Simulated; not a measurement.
# Formation energy of V_Si in SiC

A Si vacancy (V_Si) in SiC (F4̄3m), in a supercell of 54 atoms, by r²SCAN. Zero on the horizontal axis is the valence edge.

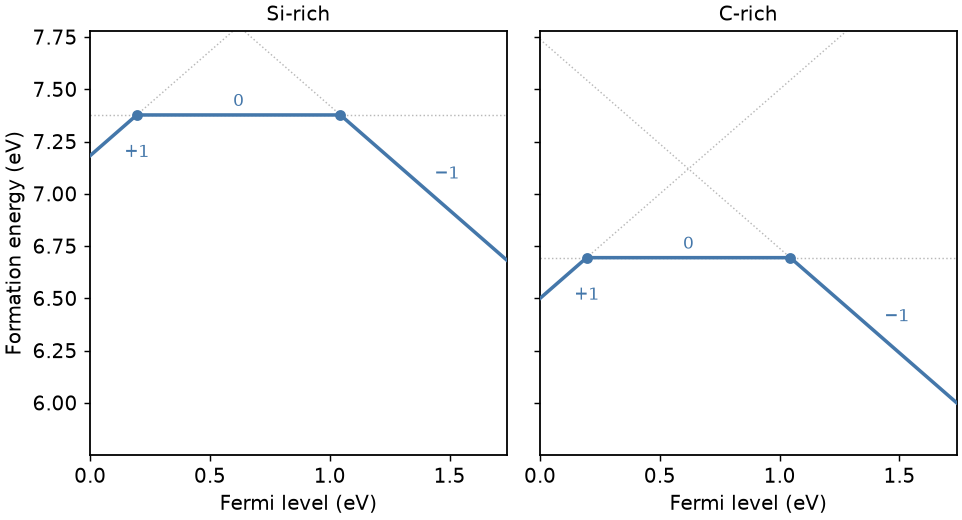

From the valence edge to the conduction edge the lowest charge state goes +1 → 0 → −1. The transition levels are ε(+1/0) = 0.19 eV and ε(0/−1) = 1.04 eV above the valence edge. ε(+1/0) lies so close to a band edge that a cell of 54 atoms can't tell it from a shallow level. Going from Si-rich to C-rich conditions lowers all formation energies by 0.68 eV and leaves the transition levels where they are. Dotted lines continue the other charge states. Compounds other than the host aren't considered in these limits. Charge states from +2 to −2 were run. In charge states +2 and −2 carriers would sit in a band of the host, so they are left out. The corrections for finite cell size reach 0.62 eV. The gap is 1.74 eV in r²SCAN, as a rule still less than the measured one.

Values given without a source come from calculations.

Measured cost of this study's runs, whether or not they are used above, all on 8 threads of AMD EPYC 7R43 (Zen 3), shared host:

| run | level | formula | atoms | charge | k-mesh | cutoff | runs | wall time |
| --- | --- | --- | --- | --- | --- | --- | --- | --- |
| relaxation of atoms | r2SCAN | Si26C27 | 53 | -2 to +2 | 2×2×2 | 500 eV | 3 | 1.7 to 2.5 min each |
| relaxation of atoms | r2SCAN, spin-polarised | Si26C27 | 53 | -2 to +2 | 2×2×2 | 500 eV | 7 | 4 to 7 min each |
| relaxation of atoms | r2SCAN | SiC | 2 | 0 | 6×6×6 | 500 eV | 1 | 1.7 s |
| SCF, from a saved state | r2SCAN | Si26C27 | 53 | -2 to +2 | 2×2×2 | 500 eV | 11 | 18 to 36 s each |
| SCF and fields at the nuclei, from a saved state | r2SCAN, spin-polarised | Si26C27 | 53 | -2 to +2 | 2×2×2 | 500 eV | 7 | 40 to 81 s each |
| SCF and bands | r2SCAN | SiC | 2 | 0 | 6×6×6 | 500 eV | 1 | 2.8 s |
| place-levels (post-processing) | r2SCAN | Si26C27 | 53 | 0 | – | – | 1 | 1.8 s |

Each time is that of one step. Some steps read the files of earlier runs, which need not all be listed here.
